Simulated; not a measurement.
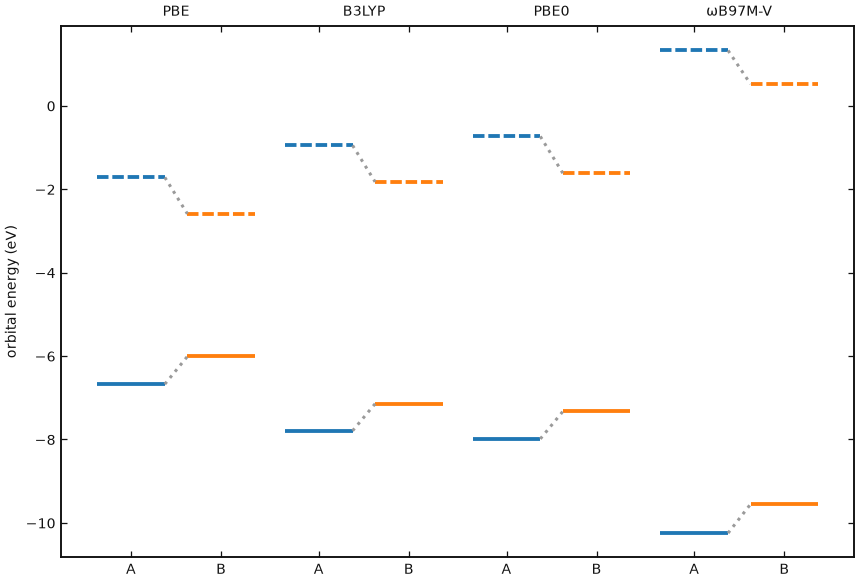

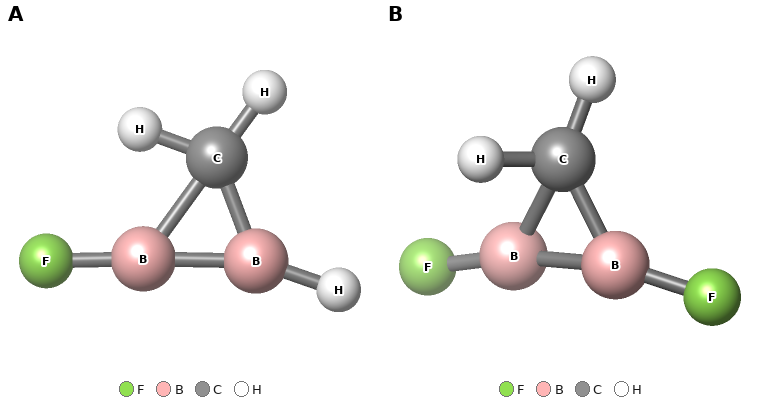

One change: A, CH₃B₂F (SMILES FB1BC1), becomes B, CH₂B₂F₂ (SMILES FB1CB1F). H on B is replaced by F. HOMO (solid) and LUMO (dashed) computed in def2-TZVPP at PBE0-D4/def2-TZVP geometries, both minima by their frequencies, gas phase. Empty levels above zero depend strongly on the basis.

What does the change do to HOMO and LUMO?

PBE: the HOMO rises by 0.66 eV, the LUMO falls by 0.87 eV, and the separation goes from 4.96 to 3.42 eV. B3LYP: the HOMO rises by 0.65 eV, the LUMO falls by 0.87 eV, and the separation goes from 6.84 to 5.32 eV. PBE0: the HOMO rises by 0.66 eV, the LUMO falls by 0.88 eV, and the separation goes from 7.25 to 5.71 eV. ωB97M-V: the HOMO rises by 0.70 eV, the LUMO falls by 0.81 eV, and the separation goes from 11.57 to 10.07 eV.

Do the functionals agree on the effect?

They agree on the direction for both levels; the HOMO shift lies between 0.65 and 0.70 eV and the LUMO shift between −0.88 and −0.81 eV, while the separations themselves differ by up to 6.7 eV between functionals.
